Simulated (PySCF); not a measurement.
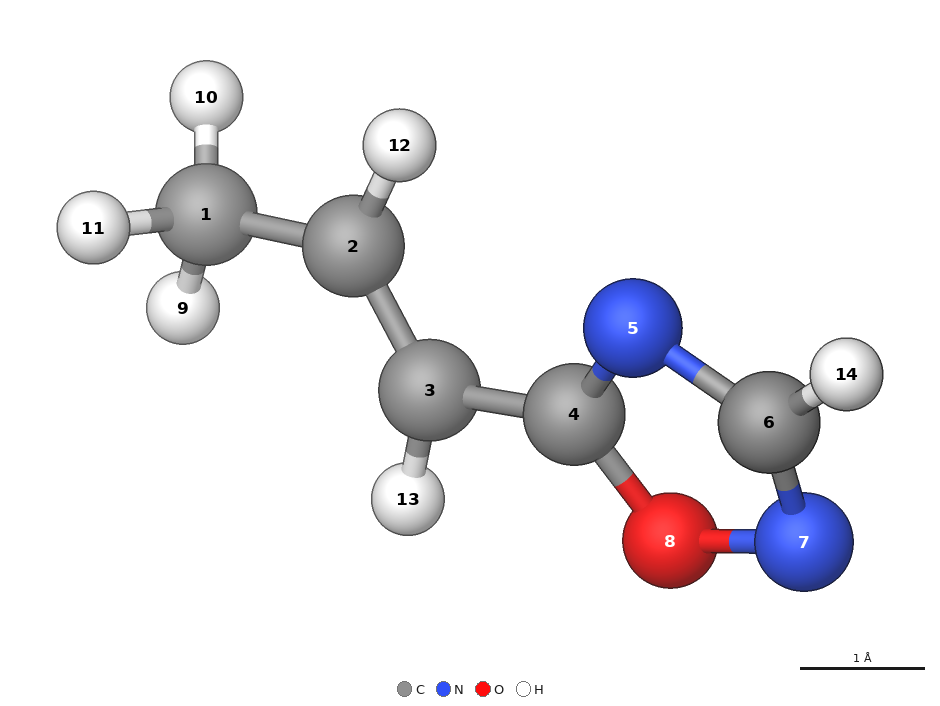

Orthographic view with a scale bar. Geometry: a frame of a GFN2-xTB molecular-dynamics simulation, not a minimum.

Give an XYZ file in the frame of the picture: x to the right, y up, z towards the viewer, origin at the mean of the atomic positions.

```xyz
14
C5H6N2O
C   -2.14   1.01  -1.26
C   -0.94   0.76  -0.44
C   -0.33  -0.41  -0.42
C    0.85  -0.61   0.41
N    1.32   0.09   1.41
C    2.43  -0.67   1.81
N    2.71  -1.64   0.95
O    1.63  -1.63   0.08
H   -2.33   0.25  -2.09
H   -2.14   1.96  -1.66
H   -3.05   0.91  -0.56
H   -0.57   1.57   0.21
H   -0.50  -1.30  -1.03
H    3.06  -0.28   2.60
```

Cost: the PBE0/pcSseg-1 NMR shielding run behind this (14 atoms in its input) needed 49 s on one thread (processor not recorded).
